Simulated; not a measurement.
# Electron bands of BP

Two layers of BP, a = 3.203 Å in the plane. The plot shows bands calculated with the PBE functional (a plane-wave cutoff of 420 eV and 9 × 9 × 1 k-points). Dots are the computed points. Zero is the top of the valence band.

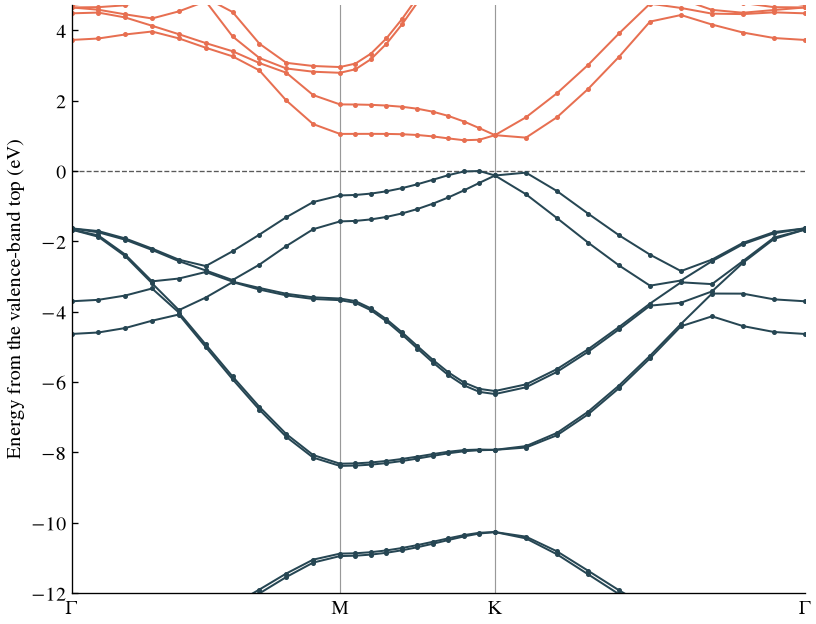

Along this path the valence-band top lies between K and M (about 10 % of the way from K) and the conduction-band bottom between K and M (about 20 % of the way from K). That makes an indirect gap of 0.88 eV. Vertical transitions start at 0.89 eV, between K and M (about 20 % of the way from K). The top valence bands (6 of them) reach down to −8.4 eV. Gaps from PBE tend to fall short of measured ones, often by a third or more.

| point | highest filled (eV) | lowest empty (eV) | difference (eV) |
| --- | --- | --- | --- |
| Γ | −1.63 | 3.73 | 5.36 |
| M | −0.69 | 1.06 | 1.75 |
| K | −0.13 | 1.02 | 1.15 |

The run (SCF and bands, PBE, BP, 4 atoms, k-mesh 9×9×1, cutoff 420 eV) took 1.9 s on 4 threads of Arm Neoverse V2, shared host.
